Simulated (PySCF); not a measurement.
**C$_{6}$H$_{12}$OSi$_{2}$: density, localisation and related maps**

```xyz
21

C     3.4498    1.9228   -1.0920
C     2.3227    1.5301   -0.2680
C     1.3796    1.1926    0.4285
Si   -0.0650    0.6975    1.4318
O     0.0959   -0.8873    1.9626
Si   -0.8382   -2.0036    1.1193
C    -1.5575   -0.8853   -0.2303
C    -1.6210    0.5456    0.3502
C    -1.8156    1.6291   -0.7027
H     4.0881    1.0547   -1.3207
H     4.0707    2.6742   -0.5798
H     3.1110    2.3556   -2.0461
H    -0.1998    1.6116    2.5984
H     0.0075   -3.1143    0.5931
H    -1.8822   -2.5778    2.0217
H    -2.5374   -1.2208   -0.6103
H    -0.8623   -0.9033   -1.0895
H    -2.4638    0.5877    1.0676
H    -0.9681    1.6490   -1.4066
H    -2.7341    1.4592   -1.2883
H    -1.8912    2.6311   -0.2502
```

Geometry: PBE0-D3(BJ)/def2-SVP.

Level of theory: PBE0/pcSseg-1, SCF density, gas phase, non-relativistic (PySCF 2.14.0).

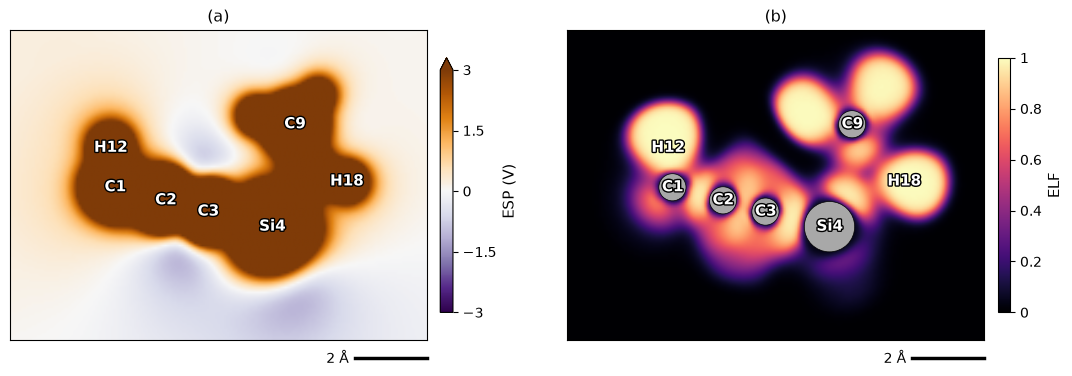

Figure 1. (a) electrostatic potential; (b) electron localisation function on the plane of atoms C2, C1 and H12. Grey discs cover the atomic cores in the ELF map.

### Read the bonding off the picture.

The section cuts through C, Si and H sites.
C–C (1.22 Å): the ELF peaks at about 0.85 between the atoms (a multiple bond).
C–Si (1.83 Å): the ELF peaks at about 0.95 between the atoms: localised, covalent bonding.
C–H (1.10 Å): the ELF climbs to about 1 towards the hydrogen, as it does in any bond to H (an ordinary covalent bond to hydrogen).
In this plane, outside the dense part of the molecule, the potential is most negative (−1.1 V) near O5, which lies off the plane.

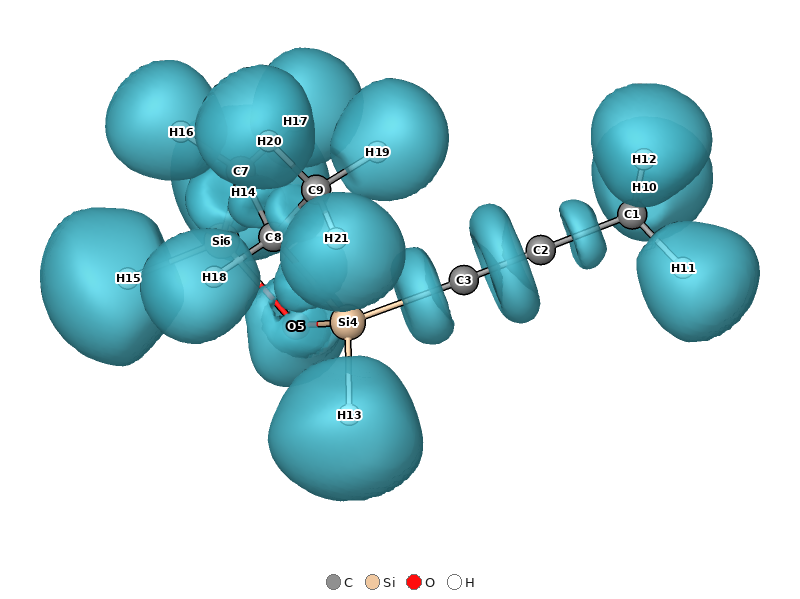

Figure 2. Isosurface of the electron localisation function at 0.8 (cyan), seen from one side. Core shells and regions of very low density are left out.

### Where are the electrons localised?

The surface consists of four regions between bonded C–C atoms (shared pairs), three regions between bonded C–Si atoms (shared pairs), twelve regions around hydrogen nuclei and one region wrapped around O (its lone pairs, merged into a ring or cap).


 Si–O (1.68 Å): the ELF peaks at about 0.85 between the atoms, as expected for a shared but strongly polarised pair.

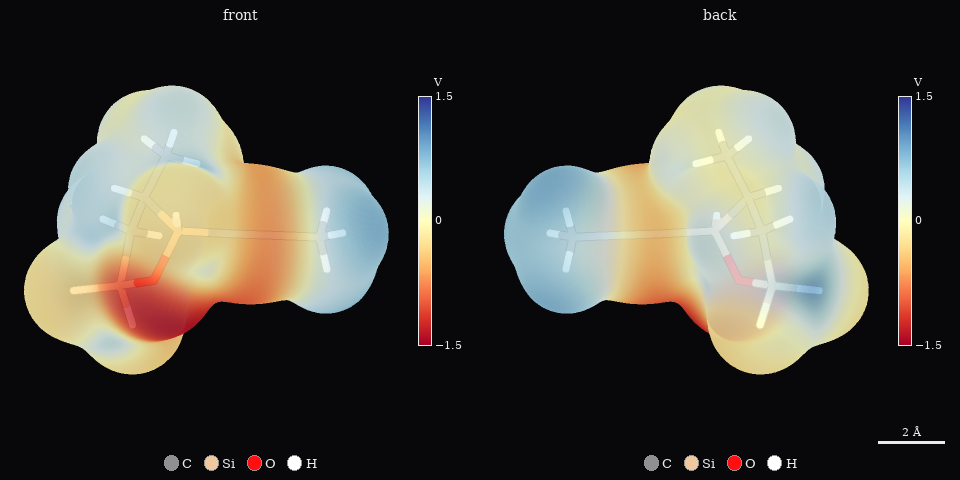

Figure 3. The electrostatic potential painted on the density surface at 0.001 e/bohr³, seen from the front and from behind; red is negative and blue positive.

### Which sites attract a positive test charge, and which a negative one?

A positive charge is drawn to the negative regions and a negative charge to the positive ones. The most negative region (about −1.4 V) lies over O5, the most positive (about +0.9 V) over Si6 and H12. O5 is a likely acceptor of a hydrogen bond.

### What dipole moment does the calculation give?

Its dipole moment is 2.58 D.

Cost: the PBE0/pcSseg-1 NMR shielding run behind this (21 atoms in its input) needed 1.8 min (wall time) on one thread of Arm Neoverse N1, with a peak memory of 1.1 GiB. The host was shared with other jobs, which can slow a run.
